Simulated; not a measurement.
# Atomic calculation, with input and output: Rb⁺

The Rb⁺ ion in the configuration [Kr]. Computed at this level: non-relativistic Kohn-Sham, r2SCAN, spin-polarised, spherical densities, point nucleus (the in-house radial solver).

## Input
```
Z 37
configuration [Kr]
relativity non-relativistic
functional r2scan,r2scan
spin polarised
nucleus point
```

Energies in input and log are in hartree, lengths in bohr.

## Output
```
1s      1   1.0000        -543.32366234
2s      1   1.0000         -72.13836357
2p      1   3.0000         -65.43138285
3s      1   1.0000         -11.00492434
3p      1   3.0000          -8.55908828
3d      1   5.0000          -4.17838296
4s      1   1.0000          -1.37981430
4p      1   3.0000          -0.81428217
1s      2   1.0000        -543.32366234
2s      2   1.0000         -72.13836357
2p      2   3.0000         -65.43138285
3s      2   1.0000         -11.00492434
3p      2   3.0000          -8.55908828
3d      2   5.0000          -4.17838296
4s      2   1.0000          -1.37981430
4p      2   3.0000          -0.81428217
Etot -2939.9771692633108
Ekin 2938.3952072175057
Encl -7010.85056629391
Eh 1232.0082055958846
Exc -99.53001578279131
err 2.113451088684913e-06
it 10
```

## Orbitals

```
orbital  occupation  energy (eV)  ⟨r⟩ (bohr)  outer maximum (bohr)
1s down           1     −14784.6     0.04130                0.0273
  1s up           1     −14784.6     0.04130                0.0273
2s down           1      −1963.0      0.1821                 0.153
  2s up           1      −1963.0      0.1821                 0.153
  2p up           3      −1780.5      0.1569                 0.121
2p down           3      −1780.5      0.1569                 0.121
3s down           1     −299.459      0.5204                 0.460
  3s up           1     −299.459      0.5204                 0.460
3p down           3     −232.905      0.5228                 0.451
  3p up           3     −232.905      0.5228                 0.451
  3d up           5     −113.700      0.5236                 0.394
3d down           5     −113.700      0.5236                 0.394
  4s up           1      −37.547       1.488                  1.29
4s down           1      −37.547       1.488                  1.29
  4p up           3      −22.158       1.716                  1.44
4p down           3      −22.158       1.716                  1.44
```

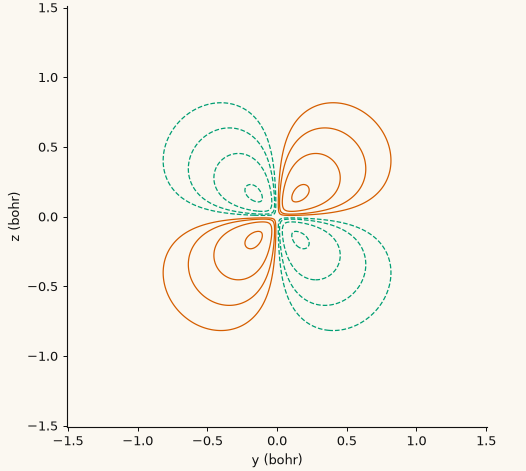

*One occupied orbital is shown. In the yz plane through the nucleus, contours of ψ are drawn, solid for positive and dashed for negative values, each about twice the one before. The radial function comes from the spherical calculation and is multiplied by a real spherical harmonic; the overall sign is chosen so that the largest lobe of P(r) is positive.*

It is 3d(yz). It has the nodal planes xy and xz and no radial node. The maximum of P² lies at 0.394 bohr, ⟨r⟩ = 0.524 bohr, 90 % of the charge lies within 0.850 bohr, and the eigenvalue is −113.7 eV, with 10 electrons in the shell.

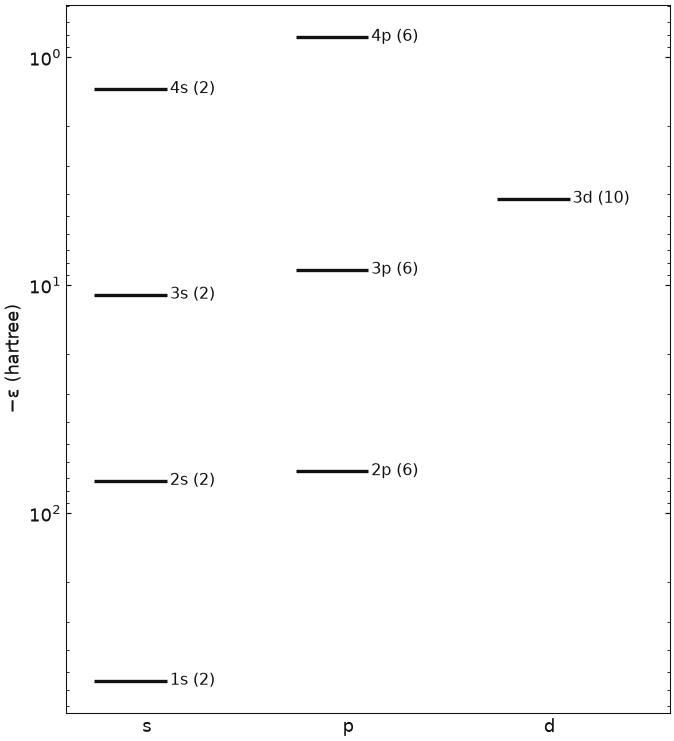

*All occupied levels, on a logarithmic scale of binding energy, are drawn by angular momentum (occupations in brackets).*

The highest occupied level is 4p at −0.814 hartree. The highest 3 occupied levels, from the top down, are 4p (−0.814 hartree), 4s (−1.38 hartree), 3d (−4.18 hartree).

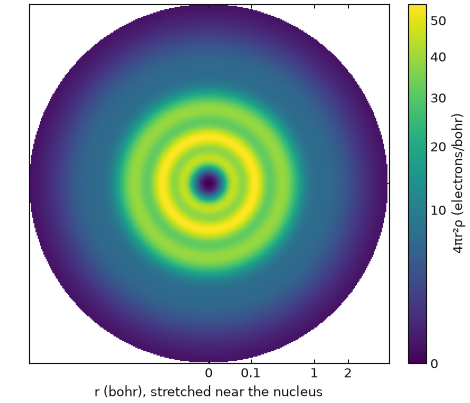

*The radial density 4πr²ρ as a disc about the nucleus, with the radius drawn as r to the power 0.4.*

There are 3 maxima, at r = 0.0294, 0.129 and 0.418 bohr, parted by minima at 0.0594 and 0.267 bohr, inside which lie 2.1 and 11.1 electrons. The configuration has 4 principal shells, so not every shell has a maximum of its own.

## Summary

```tsv
quantity	value
outcome	converged
total energy	−2939.9772 hartree
kinetic energy	2938.3952 hartree
electron–nucleus energy	−7010.8506 hartree
Hartree energy	1232.0082 hartree
exchange–correlation energy	−99.530016 hartree
radius at density 0.001 e/bohr³	3.62 bohr
SCF iterations	10
hardware	1 CPU thread, shared host
```

## Remarks

Relativity is left out, which matters for an atom this heavy.

The run behind this needed 0.18 s on one thread (processor not recorded).
